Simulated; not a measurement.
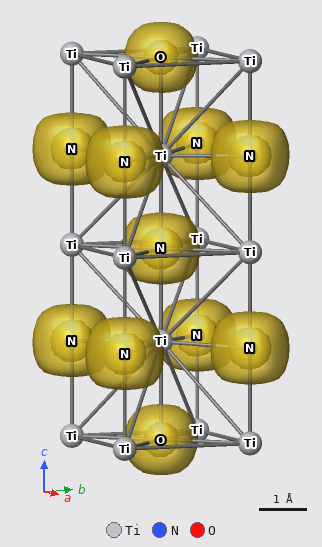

The picture shows: Ti4N3O. Isosurface of the ELF at 0.7 (yellow), seen at an oblique angle. Core shells and regions of very low density are left out. Sticks mark near contacts.

Space group P4/mmm; a structure generated by program, which may or may not match a known phase; changed on purpose from its base cell (volume × 0.91, shape and atoms relaxed); computed pressure about 30 GPa in this cell; computed without spin polarisation.

Computed with an electronic-structure code, DFT PBE, scalar-relativistic, plane waves, PAW.

```
Ti N O
1.0
     2.91904    0.00000    0.00000
     0.00000    2.91904    0.00000
     0.00000    0.00000    8.25014
Ti N O
4 3 1
Direct
  0.00000 0.00000 0.00000
  0.50000 0.50000 0.25673
  0.00000 0.00000 0.50000
  0.50000 0.50000 0.74327
  0.00000 0.00000 0.24869
  0.50000 0.50000 0.50000
  0.00000 0.00000 0.75131
  0.50000 0.50000 0.00000
```

What do the ELF domains correspond to?

Answer. At this value the surface marks out three regions wrapped around N (the valence shell of each) and one region wrapped around O (its valence shell), counted in one cell of 8 atoms. Any copies at cell faces, edges or corners count once.

Values along some short contacts:
Ti–N (2.01 Å): the ELF peaks at about 0.80 in the valence shell of N, 0.6 Å from its nucleus, and is about 0.20 at the midpoint: no localised pair shows between them. Ti–O (2.06 Å): the ELF peaks at about 0.80 in the valence shell of O, 0.6 Å from its nucleus, and is about 0.10 at the midpoint (no shared electron pair shows on this line).

Run time: the PBE fixed-volume relaxation behind this (8 atoms in its input) took 90 s of wall time on one thread of Intel Xeon at 2.7 GHz, with a peak memory of 0.57 GiB. Command: `dft run input.yaml --threads 1 --pin off --max-ram 2560MiB --backend cpu --events-out ev --progress --plain --runs-dir out`. The host was shared with other jobs. The program was a development build.
